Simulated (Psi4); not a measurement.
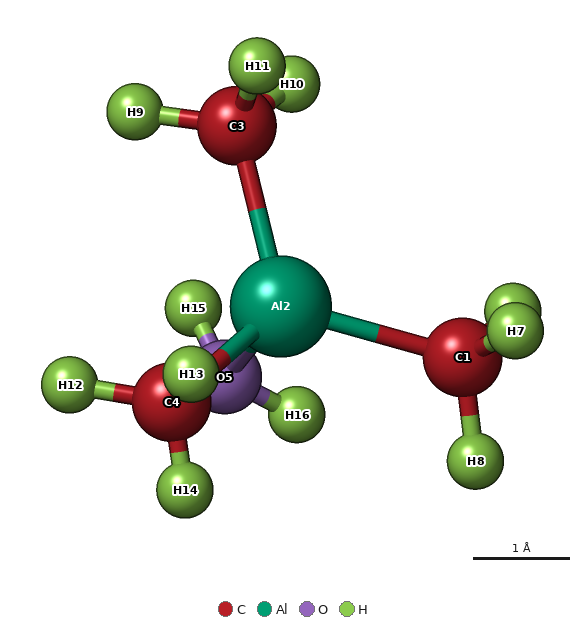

Figure 1. The structure (ball-and-stick view, seen at a tilt; atoms are numbered from 1 in the order of the input). Sticks mark near contacts. Bond lengths as drawn: Al–C 1.97 to 1.98 Å, Al–O 2.06 Å, C–H 0.93 to 1.10 Å and H–O 0.96 Å.

**Single-point calculation, with input and output: C3H11AlO**

The run: single-point calculation of C3H11AlO. Method and program: PBE0/def2-SVP, RKS, dispersion D4 (Psi4 1.11).

**Input file (job.py)**
```python
import psi4

psi4.set_memory(1600000000)
psi4.set_num_threads(1)
psi4.set_output_file('output.dat', False)

with open('c3h11alo.xyz') as f:
    atoms = ''.join(f.readlines()[2:])
mol = psi4.geometry('0 1\n' + atoms + 'symmetry c1')

psi4.set_options(dict(basis='def2-SVP'))

E, wfn = psi4.energy('PBE0-D4', molecule=mol, return_wfn=True)
print('E =', round(E, 9))
```

**File c3h11alo.xyz**
```
16
C3H11AlO
C     -0.791459     0.678365    -1.750625
Al    -0.067899    -0.185275    -0.123495
C      1.545451     0.609625     0.702565
C     -0.364229    -2.115885     0.104615
O     -1.421719     0.633885     1.189675
H     -0.739229     1.773335    -1.724665
H     -0.222529     0.369895    -2.635175
H     -1.832689     0.400855    -1.955635
H      1.690071     0.299155     1.744645
H      1.553821     1.705865     0.679115
H      2.448051     0.289345     0.169685
H     -0.170079    -2.449965     1.129275
H      0.300631    -2.696415    -0.545195
H     -1.233710    -2.369370    -0.110180
H     -0.962319     1.177165     1.839665
H     -2.034349     1.208235     0.716985
```

Command:
```bash
python job.py
```

**Log**
```
Psi4 1.11 release

   => Loading Basis Set <=

    Name: DEF2-SVP
    Role: ORBITAL
    Keyword: BASIS

   => PBE0-D4(BJ,EEQ)ATM: Empirical Dispersion <=

        a1 =       0.400856
        a2 =       5.029288
       alp =      16.000000
        s6 =       1.000000
        s8 =       1.200655
        s9 =       1.000000
        ga =       3.000000
        gc =       2.000000
        wf =       6.000000

         ---------------------------------------------------------
                                   SCF
                              RKS Reference
                        1 Threads,   1525 MiB Core
         ---------------------------------------------------------

  ==> Geometry <==

    Molecular point group: c1
    Full point group: C1

    Geometry (in Angstrom), charge = 0, multiplicity = 1:

       Center              X                  Y                   Z               Mass
    ------------   -----------------  -----------------  -----------------  -----------------
         C           -0.557100980919     0.734870100500    -1.791468113746    12.000000000000
         AL           0.166459019081    -0.128769899500    -0.164338113746    26.981538530000
         C            1.779809019081     0.666130100500     0.661721886254    12.000000000000
         C           -0.129870980919    -2.059379899500     0.063771886254    12.000000000000
         O           -1.187360980919     0.690390100500     1.148831886254    15.994914619570
         H           -0.504870980919     1.829840100500    -1.765508113746     1.007825032230
         H            0.011829019081     0.426400100500    -2.676018113746     1.007825032230
         H           -1.598330980919     0.457360100500    -1.996478113746     1.007825032230
         H            1.924429019081     0.355660100500     1.703801886254     1.007825032230
         H            1.788179019081     1.762370100500     0.638271886254     1.007825032230
         H            2.682409019081     0.345850100500     0.128841886254     1.007825032230
         H            0.064279019081    -2.393459899500     1.088431886254     1.007825032230
         H            0.534989019081    -2.639909899500    -0.586038113746     1.007825032230
         H           -0.999351980919    -2.312864899500    -0.151023113746     1.007825032230
         H           -0.727960980919     1.233670100500     1.798821886254     1.007825032230
         H           -1.799990980919     1.264740100500     0.676141886254     1.007825032230

  Running in c1 symmetry.

  Rotational constants: A =      0.09580  B =      0.09491  C =      0.08557 [cm^-1]
  Rotational constants: A =   2871.88902  B =   2845.41780  C =   2565.40017 [MHz]
  Nuclear repulsion =  236.753880155123966

  Charge       = 0
  Multiplicity = 1
  Electrons    = 50
  Nalpha       = 25
  Nbeta        = 25

  ==> Algorithm <==

  SCF Algorithm Type is DF.
  DIIS enabled.
  MOM disabled.
  Fractional occupation disabled.
  Guess Type is SAD.
  Energy threshold   = 1.00e-06
  Density threshold  = 1.00e-06
  Integral threshold = 1.00e-12

  ==> Primary Basis <==

  Basis Set: DEF2-SVP
    Blend: DEF2-SVP
    Number of shells: 65
    Number of basis functions: 129
    Number of Cartesian functions: 134
    Spherical Harmonics?: true
    Max angular momentum: 2

  ==> DFT Potential <==

   => LibXC <=

    Version 7.1.2

   => Composite Functional: PBE0-D4BJEEQATM <=

    PBE0-d4bjeeqatm Hyb-GGA Exchange-Correlation Functional

    Deriv               =              1
    GGA                 =           TRUE
    Meta                =          FALSE

    Exchange Hybrid     =           TRUE
    MP2 Hybrid          =          FALSE

   => Exchange Functionals <=

    0.7500   Perdew, Burke & Ernzerhof

   => Exact (HF) Exchange <=

    0.2500               HF

   => Correlation Functionals <=

    1.0000   Perdew, Burke & Ernzerhof

   => LibXC Density Thresholds  <==

    XC_HYB_GGA_XC_PBEH:  1.00E-15

   => Molecular Quadrature <=

    Radial Scheme          =       TREUTLER
    Pruning Scheme         =           NONE
    Nuclear Scheme         =       TREUTLER

    Blocking Scheme        =         OCTREE
    BS radius alpha        =              1
    Pruning alpha          =              1
    Radial Points          =             75
    Spherical Points       =            302
    Total Points           =         342866
    Total Blocks           =           2548
    Max Points             =            256
    Max Functions          =            127
    Weights Tolerance      =       1.00E-15

   => Loading Basis Set <=

    Name: (DEF2-SVP AUX)
    Role: JKFIT
    Keyword: DF_BASIS_SCF

  ==> Integral Setup <==

  DFHelper Memory: AOs need 0.083 GiB; user supplied 0.257 GiB.
  SCF_SUBTYPE=INCORE selected. In-core MEM_DF algorithm will be used.
  Using in-core AOs.

  ==> MemDFJK: Density-Fitted J/K Matrices <==

    J tasked:                   Yes
    K tasked:                   Yes
    wK tasked:                   No
    Memory [MiB]:               262
    Algorithm:                 Core
    Schwarz Cutoff:           1E-12
    Mask sparsity (%):       2.1273
    Fitting Condition:        1E-10

   => Auxiliary Basis Set <=

  Basis Set: (DEF2-SVP AUX)
    Blend: DEF2-UNIVERSAL-JKFIT
    Number of shells: 204
    Number of basis functions: 628
    Number of Cartesian functions: 735
    Spherical Harmonics?: true
    Max angular momentum: 4

  Cached 100.0% of DFT collocation blocks in 0.861 [GiB].

  Minimum eigenvalue in the overlap matrix is 1.0554739580E-02.
  Reciprocal condition number of the overlap matrix is 1.8202274720E-03.
    Using symmetric orthogonalization.

  ==> Pre-Iterations <==

  SCF Guess: Superposition of Atomic Densities via on-the-fly atomic UHF (no occupation information).

   -------------------------
    Irrep   Nso     Nmo
   -------------------------
     A        129     129
   -------------------------
    Total     129     129
   -------------------------

  ==> Iterations <==

                           Total Energy        Delta E     RMS |[F,P]|

   @DF-RKS iter SAD:  -437.03349577294063   -4.37033e+02   0.00000e+00
   @DF-RKS iter   1:  -437.31663475903247   -2.83139e-01   9.28612e-03 DIIS/ADIIS
   @DF-RKS iter   2:  -437.14108700444143    1.75548e-01   9.89337e-03 DIIS/ADIIS
   @DF-RKS iter   3:  -438.04199652732223   -9.00910e-01   5.78050e-04 DIIS/ADIIS
   @DF-RKS iter   4:  -438.04292671567049   -9.30188e-04   4.38085e-04 DIIS/ADIIS
   @DF-RKS iter   5:  -438.04420593739246   -1.27922e-03   2.52192e-05 DIIS
   @DF-RKS iter   6:  -438.04421088833709   -4.95094e-06   1.14518e-05 DIIS
   @DF-RKS iter   7:  -438.04421214164182   -1.25330e-06   1.79906e-06 DIIS
   @DF-RKS iter   8:  -438.04421216514800   -2.35062e-08   8.42857e-07 DIIS
  Energy and wave function converged.

  ==> Post-Iterations <==

   Electrons on quadrature grid:
      Ntotal   =   49.9999994993 ; deviation = -5.007e-07

    Orbital Energies [Eh]
    ---------------------

    Doubly Occupied:

       1A    -56.086371     2A    -19.300211     3A    -10.178220
       4A    -10.177396     5A    -10.151998     6A     -4.117271
       7A     -2.654208     8A     -2.647535     9A     -2.647168
      10A     -1.112641    11A     -0.676735    12A     -0.663559
      13A     -0.660702    14A     -0.630527    15A     -0.517506
      16A     -0.435342    17A     -0.391534    18A     -0.383395
      19A     -0.379599    20A     -0.371956    21A     -0.371235
      22A     -0.363369    23A     -0.332810    24A     -0.255601
      25A     -0.249153

    Virtual:

      26A      0.007580    27A      0.062602    28A      0.080536
      29A      0.107223    30A      0.116559    31A      0.127397
      32A      0.144013    33A      0.147190    34A      0.159741
      35A      0.171328    36A      0.179367    37A      0.195686
      38A      0.197093    39A      0.212053    40A      0.232886
      41A      0.265355    42A      0.374393    43A      0.396353
      44A      0.422267    45A      0.436162    46A      0.443001
      47A      0.556188    48A      0.560925    49A      0.565720
      50A      0.578653    51A      0.587084    52A      0.597480
      53A      0.609671    54A      0.623072    55A      0.630377
      56A      0.680977    57A      0.694388    58A      0.697309
      59A      0.707728    60A      0.711884    61A      0.714364
      62A      0.729485    63A      0.735141    64A      0.747052
      65A      0.765497    66A      0.805775    67A      0.817347
      68A      0.866355    69A      0.868436    70A      0.919885
      71A      0.933596    72A      0.969060    73A      1.023010
      74A      1.030065    75A      1.034875    76A      1.201501
      77A      1.256106    78A      1.268096    79A      1.275269
      80A      1.323645    81A      1.363299    82A      1.388191
      83A      1.400819    84A      1.505053    85A      1.578790
      86A      1.579793    87A      1.628663    88A      1.734579
      89A      1.774891    90A      1.798654    91A      1.807698
      92A      1.822445    93A      1.826938    94A      1.837127
      95A      1.862590    96A      1.877305    97A      1.928067
      98A      1.938242    99A      1.976651   100A      1.990482
     101A      1.993549   102A      2.013610   103A      2.046229
     104A      2.164954   105A      2.178034   106A      2.229390
     107A      2.301475   108A      2.337265   109A      2.386694
     110A      2.468960   111A      2.475385   112A      2.487653
     113A      2.501131   114A      2.562872   115A      2.613346
     116A      2.724104   117A      2.730256   118A      2.826623
     119A      2.872882   120A      2.937142   121A      2.970239
     122A      2.990570   123A      3.002152   124A      3.009677
     125A      3.011004   126A      3.102701   127A      3.393669
     128A      3.465370   129A      3.778472

    Final Occupation by Irrep:
              A
    DOCC [    25 ]
    NA   [    25 ]
    NB   [    25 ]

  @DF-RKS Final Energy:  -438.04421216514800

   => Energetics <=

    Nuclear Repulsion Energy =            236.7538801551239658
    One-Electron Energy =               -1072.5146971463336740
    Two-Electron Energy =                 433.6246597171740973
    DFT Exchange-Correlation Energy =     -35.8990597316646003
    Empirical Dispersion Energy =          -0.0089951594477983
    VV10 Nonlocal Energy =                  0.0000000000000000
    Total Energy =                       -438.0442121651479965

Computation Completed

Properties will be evaluated at   0.000000,   0.000000,   0.000000 [a0]

Properties computed using the SCF density matrix

 Multipole Moments:

 ------------------------------------------------------------------------------------
     Multipole            Electronic (a.u.)      Nuclear  (a.u.)        Total (a.u.)
 ------------------------------------------------------------------------------------

 L = 1.  Multiply by 2.5417464519 to convert [e a0] to [Debye]
 Dipole X            :         -2.0026296            1.1295081           -0.8731215
 Dipole Y            :          0.6625552            0.4317836            1.0943388
 Dipole Z            :          1.7358352           -0.9114918            0.8243434
 Magnitude           :                                                    1.6246417

 ------------------------------------------------------------------------------------

	total time  =          9 seconds =       0.15 minutes
```

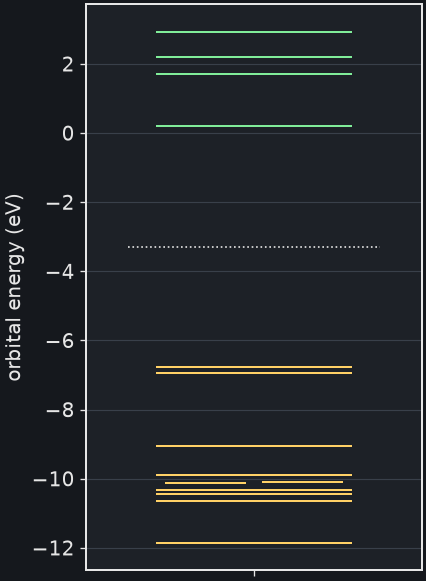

Figure 2. Orbital energies near the frontier; the dotted line parts filled from empty levels, and levels within 0.02 eV of each other stand side by side. Highest filled −6.78 eV, lowest empty 0.21 eV, 6.99 eV apart.

**Summary**

| quantity | value |
| --- | --- |
| outcome | converged |
| total energy | −438.044212 hartree |
| dispersion energy | −0.008995 hartree |
| basis functions | 129 |
| HOMO | −6.78 eV |
| LUMO | 0.21 eV |
| dipole moment | 4.13 D |
| hardware | 1 thread of AMD EPYC (Zen 5), 32 GiB of memory available, shared host |
| wall time | 9.9 s |
| peak memory | 1.2 GiB |
